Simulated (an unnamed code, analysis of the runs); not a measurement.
# Scatterers in a linear Tl chain, part 5 of 5

Wanted: T(E), conductance and thermopower of the chain with each of a few defects.

unnamed code; DFT PBE, plane waves, PAW; relaxation of a chain's period (the session's first sound run).

So far, conductance of the junction (G₀): step 7 (the open system, 12 atoms) 2.12.

## Step 10: Transmission between the leads, 13 atoms

This step: DFT PBE, plane waves, PAW; transmission of a junction in a chain (unnamed code).

The transmission is computed for this geometry in the same way.

The input, input.yaml:

```yaml
crystal:
  lattice:
    - [7.5, 0.0, 0.0]
    - [0.0, 7.5, 0.0]
    - [0.0, 0.0, 36.3228171773]
  atoms:
    - { symbol: Tl, position: [0.5, 0.5, 0.0] }
    - { symbol: Tl, position: [0.5, 0.5, 0.083333333] }
    - { symbol: Tl, position: [0.5, 0.5, 0.166666667] }
    - { symbol: Tl, position: [0.5, 0.5, 0.25] }
    - { symbol: Tl, position: [0.5, 0.3597126231, 0.3291028566] }
    - { symbol: Tl, position: [0.5, 0.4565348108, 0.4126258541] }
    - { symbol: Tl, position: [0.5, 0.2676131217, 0.4961235108] }
    - { symbol: Tl, position: [0.5, 0.275686727, 0.5865126361] }
    - { symbol: Tl, position: [0.5, 0.5, 0.666666667] }
    - { symbol: Tl, position: [0.5, 0.5, 0.75] }
    - { symbol: Tl, position: [0.5, 0.5, 0.833333333] }
    - { symbol: Tl, position: [0.5, 0.5, 0.916666667] }
    - { symbol: F, position: [0.5, 0.5010959652, 0.5405957918] }
kpoints:
  mp_grid: { grid: [1, 1, 4] }
scf:
  occupations: { method: fermi_dirac, width: 0.05 }
hamiltonian:
  xc: pbe
output:
  transmission:
    e_range: [-2, 2]
    de: 0.035
    kmesh: [1, 1]
    reduced_basis: true
    leads: [[11, 0]]
  dos: { projected: true, e_range: [-4, 3] }
  write_potential: true
  write_density: true
  volumetric_format: npy
```

Launch:

```bash
> dft run input.yaml --threads 4 --pin off --max-ram 8192MiB --backend cpu --events-out ev --progress --plain --runs-dir out
```

Numbers of over 12 decimals in the logs are rounded to 6 here.

The program printed:

```text
[...]
Crystal: 13 atoms, lattice volume = 2043.158 Å³
Basis set: ecut = 420 eV, 40017 PW (Γ)
Bands: 98, of which v1, the nominal top of the filled ones, is band 82 counted from 1 (81 counted from 0)
Symmetry: 2 space group operations
[...]
k-points: 3 of 4 (time reversal used)
[...]
SCF iter   1: F=—  HF=-138127.032716 eV  |F-HF|=—  |Δ(HF+E_count)|=         —  Δρ=1.93e-3  dr2=1.86e0  ethr=1.77e-3  ⟨swp⟩=5.0  Hψ=943  notcnv=0
[...]
SCF iter  13: F=-138126.948743 eV  HF=-138126.948743 eV  |F-HF|=3.97e-8  |Δ(HF+E_count)|=   1.22e-8  Δρ=9.45e-7  dr2=5.70e-8  ethr=6.13e-11  ⟨swp⟩=6.7  Hψ=629  notcnv=0
SCF 1 converged in 13 iterations: F = -138126.948743 eV  dr2 = 5.70e-8
[...]
transmission: 45 of 270 steps passed
transmission: 90 of 270 steps passed
[...]
transmission: 270 of 270 steps passed
[...]
SCF converged after 13 iterations
Free energy (F): -138126.948743 eV
[...]
Internal energy: -138126.699531 eV  (E = F + TS)
E sigma→0 (E₀):  -138126.824137 eV
Entropy (-TS):   -0.249212 eV (-19.170 meV/atom)
Fermi energy:    -0.616509 eV
[...]
--- Band table (eV) ---
  k-point 0: bands = [... 78 lower, -0.9459, -0.7281, -0.6730, -0.6214, -0.5758, -0.5233, -0.2376, -0.1998, ... 12 higher]
  k-point 1: bands = [... 78 lower, -0.7895, -0.7253, -0.6748, -0.6354, -0.5490, -0.4984, -0.2975, -0.2851, ... 12 higher]
  k-point 2: bands = [... 78 lower, -0.7219, -0.7193, -0.6854, -0.6472, -0.4712, -0.4569, -0.4226, -0.3257, ... 12 higher]
--- Transmission ---
  basis      : 497 plane waves across, 45 finite elements along
  points     : 1, standing for a mesh of 1 x 1
[...]
filled         : 0.6 meV over the level at which it is neutral
    channels       : 3.000000e0 a spin
[...]
junction   : crystal 0 to crystal 0, -1.51 to 31.78 Å
    transmission   : 1.119533e0 a spin
[...]
conductance    : 1.5283e14 S/m² at 300 K (1.5387e14 on every other energy)
[...]
resistance     : 4.1143e-3 Ω µm² beyond half of each lead's own
```

The job ended after 51 s (4 threads of Arm Neoverse V2, shared host; peak memory 2.5 GiB; 3.1 min of CPU time).

Numbers from this step:

```yaml
energy_at_zero_smearing: -138126.8241 eV
transmission_at_the_energy_nearest_the_fermi_level_one_spin: 1.120
step_of_the_lead_s_hamiltonian: 58.5 meV
conductance_of_the_junction: 1.110 G₀
```

Transmission, one spin against energy, zero at the Fermi level:

| energy (eV) | transmission, one spin |
| --- | --- |
| -2.0000 | 0 |
| -1.7550 | 0 |
| -1.5100 | 0 |
| -1.2650 | 0 |
| -0.9850 | 0.106 |
| -0.7400 | 0.301 |
| -0.4950 | 0.743 |
| -0.3550 | 0.970 |
| -0.2500 | 0.830 |
| -0.0050 | 1.12 |
| 0.2400 | 1.18 |
| 0.4850 | 1.28 |
| 0.7650 | 1.68 |
| 1.0100 | 1.88 |
| 1.2550 | 1.98 |
| 1.5000 | 2.10 |
| 1.6400 | 2.14 |
| 1.7450 | 2.06 |

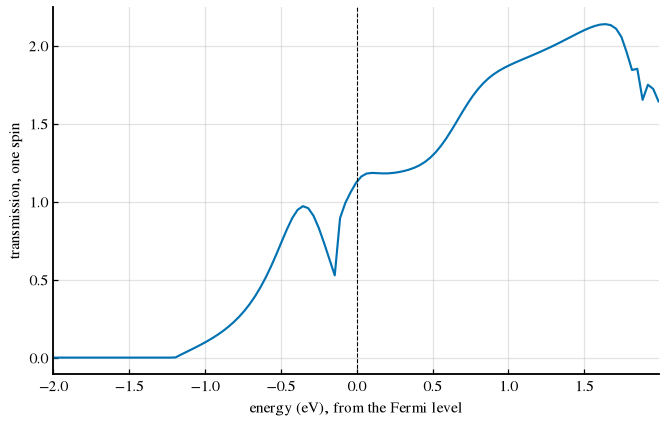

Transmission, one spin, plotted against energy.

The open channels of the lead, one spin by energy, zero at the Fermi level:

| energy (eV) | open channels of the lead, one spin |
| --- | --- |
| -1.405 | 0 |
| -1.195 | 1 |
| -0.985 | 1 |
| -0.810 | 1 |
| -0.600 | 1 |
| -0.390 | 1 |
| -0.215 | 1 |
| -0.005 | 3 |
| 0.205 | 3 |
| 0.415 | 3 |
| 0.590 | 3 |
| 0.800 | 3 |
| 1.010 | 3 |
| 1.185 | 3 |
| 1.395 | 3 |
| 1.605 | 3 |
| 1.815 | 3 |

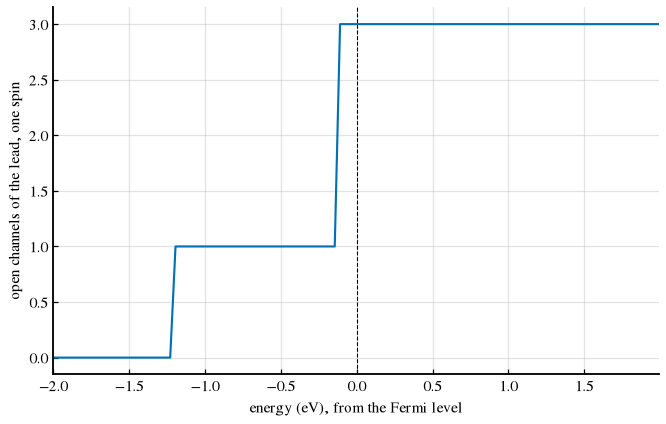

Open channels of the lead, one spin against energy.

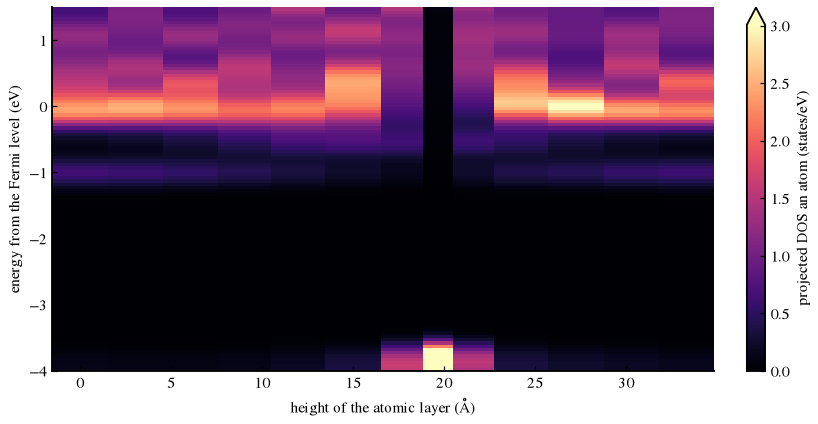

Projected DOS an atom over height of the atomic layer and energy from the Fermi level. Layers: Tl Tl Tl Tl Tl Tl Tl F Tl Tl Tl Tl Tl (hydrogen named only where alone); broadened by a Gaussian of 0.15 eV, since few k-points sample the long cell.

The conductance is 1.11 G₀, with 3 channels a spin open in the lead. The lead's Hamiltonian steps by 58.5 meV, which the program calls too much for a lead. The largest term of the program's error estimate is 15 %.

## Step 11: Landauer integrals, 13 atoms

This step: Landauer integrals over the computed T(E), interpolated linearly between its energies (analysis of the runs above).

This step gave:

```yaml
conductance_at_300_k_interpolated_from_t_e: 1.108 G₀
thermopower_at_300_k: -9.279 μV/K
lorenz_number_over_l0: 0.9462
```

T(E) held rigid; rough near sharp steps of T(E). The conductance at 300 K by shift of the leads' level:

| shift of the leads' level (eV) | conductance at 300 K (G₀) |
| --- | --- |
| -1.00 | 0.0988 |
| -0.75 | 0.294 |
| -0.50 | 0.730 |
| -0.25 | 0.817 |
| 0.00 | 1.11 |
| 0.25 | 1.19 |
| 0.50 | 1.30 |
| 0.75 | 1.65 |
| 1.00 | 1.87 |
| 1.25 | 1.98 |
| 1.50 | 2.10 |

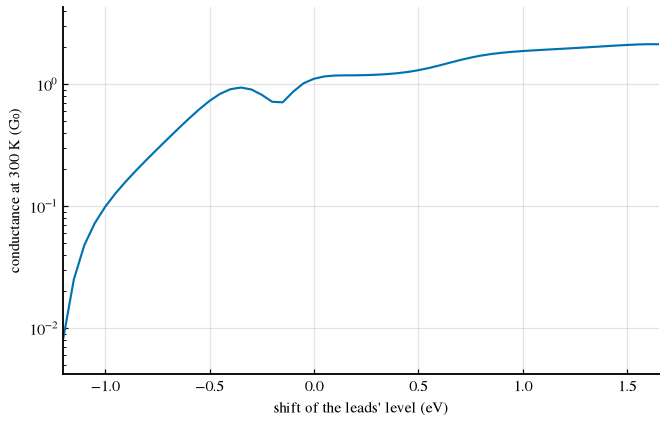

Conductance at 300 K, plotted against shift of the leads' level.

T(E) held rigid; rough near sharp steps of T(E). Thermopower at 300 K against shift of the leads' level:

| shift of the leads' level (eV) | thermopower at 300 K (μV/K) |
| --- | --- |
| -1.00 | -40.9 |
| -0.75 | -28.6 |
| -0.50 | -21.2 |
| -0.25 | 16.7 |
| 0.00 | -9.28 |
| 0.25 | -0.817 |
| 0.50 | -5.43 |
| 0.75 | -6.13 |
| 1.00 | -1.96 |
| 1.25 | -1.67 |
| 1.50 | -1.46 |

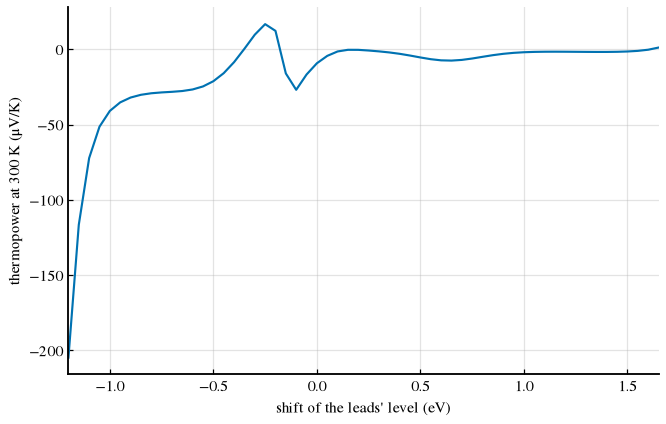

Thermopower at 300 K, plotted against shift of the leads' level.

The two levels move by half the bias each and T(E) is held rigid. Table of current from the zero-bias T(E) by bias:

| bias (V) | current from the zero-bias T(E) (μA) |
| --- | --- |
| 0.000 | 0 |
| 0.100 | 8.53 |
| 0.200 | 16.7 |
| 0.300 | 24.3 |
| 0.400 | 31.6 |
| 0.500 | 39.2 |
| 0.600 | 47.1 |
| 0.700 | 55.4 |
| 0.800 | 63.7 |
| 0.900 | 71.9 |
| 1.000 | 79.9 |
| 1.100 | 87.7 |
| 1.200 | 95.3 |
| 1.300 | 103 |
| 1.400 | 110 |
| 1.500 | 118 |
| 1.600 | 125 |
| 1.700 | 133 |
| 1.800 | 141 |
| 1.900 | 148 |
| 2.000 | 156 |

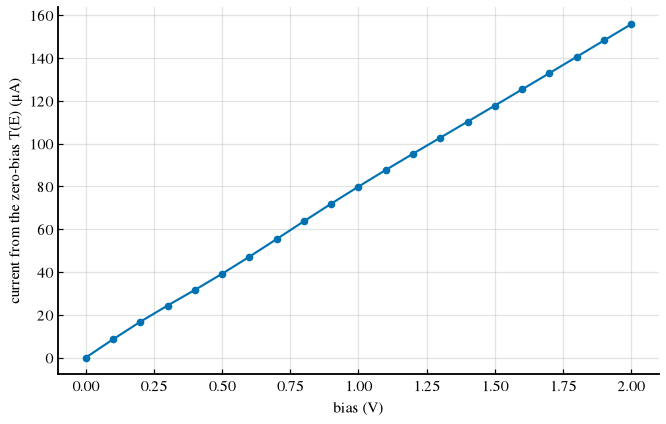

Current from the zero-bias T(E), plotted against bias.

The thermopower is -9.28 μV/K. The Lorenz ratio is 0.95, where the Wiedemann-Franz law gives 1. Moving the level by up to 0.1 eV either way gives -27 to -1.4 μV/K.

## Step 12: What came out

| Quantity | Value |
| --- | --- |
| conductance of the perfect wire | 2.99 G₀ |
| conductance, two Tl replaced by Si, 2 periods apart | 2.12 G₀ |
| thermopower, two Tl replaced by Si, 2 periods apart | -5.57 μV/K |
| conductance, F placed at the side, top site | 1.11 G₀ |
| thermopower, F placed at the side, top site | -9.28 μV/K |

In words: The lowest conductance comes with F placed at the side, top site (1.11 G₀) and the highest with two Tl replaced by Si, 2 periods apart (2.12 G₀). With two Tl replaced by Si, 2 periods apart, 71 % of the conductance of that run's own lead (2.98 G₀) is left. With F placed at the side, top site, 37 % of the conductance of that run's own lead (2.99 G₀) is left. The transmission with one Tl replaced by Pd was not obtained (refused). Transport is coherent and elastic here: the atoms are frozen, so scattering by vibrations plays no part. With F placed at the side, top site several atoms of the wire itself moved far in the relaxation, so the changed stretch between the held leads may scatter as well as the defect. Adsorbates are named by the site where they were placed; the distances after each relaxation show where they ended. Spin-orbit coupling is left out, which matters for the bands of heavy atoms. No search over magnetic orders was made; another may lie lower. In 2 runs the program finds the step of the lead's Hamiltonian too large, so longer leads may change the transmission. One term of the program's error estimate for a conductance, of a junction or of the perfect wire, reaches 15 % in this session. The adsorbed F moved by 2.4 Å in the relaxation, so the site named is where it was put. A cell with an odd number of electrons ran without spin; a level of the scatterer near the Fermi level could split if spin were allowed. The lead's cell of one atom keeps the chain straight and evenly spaced; a zigzag or dimerised form may lie lower.

[Logs are printed without paths, hosts, clocks, repeated set-up lines and the standing remarks that a program may print on its own settings, such as how far it seeks lower states.]

[Hosts, paths, dates, database ids (printed as entryN), source tags and the programs' standing remarks are cut or masked in the printed files.]
